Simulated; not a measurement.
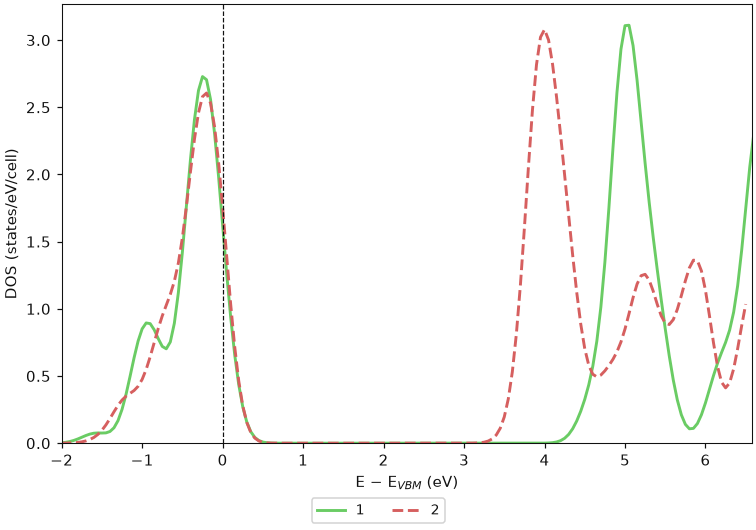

Total densities of states of KH, space group F-43m (No. 216), 2 atoms in the cell, zincblende type, by two methods on the same cell. The curves are built from the levels of the k mesh with Gaussians 0.4 eV wide, which also blur the band edges. Each is counted from its own valence-band top.

Which curve is which? The methods: HSE06, PBE.

1 is HSE06; 2 is PBE. HSE06 gives a gap of 4.60 eV and PBE gives a gap of 3.65 eV.

The meshes differ, so part of the difference in shape comes from the coarser one.

Settings. HSE06: DFT, HSE06, plane waves, PAW, no spin polarisation, 4×4×4 k mesh, 420 eV cutoff. PBE: DFT, PBE, plane waves, PAW, no spin polarisation, 6×6×6 k mesh, 420 eV cutoff.

Wall time of the runs with 2 atoms in the input: PBE single point, 0.44 s; HSE06 single point, 5.2 s. They ran on 4 threads of Arm Neoverse V1. This isn't a like-for-like benchmark. The hosts were shared, so the times are rough. The program was a development build.
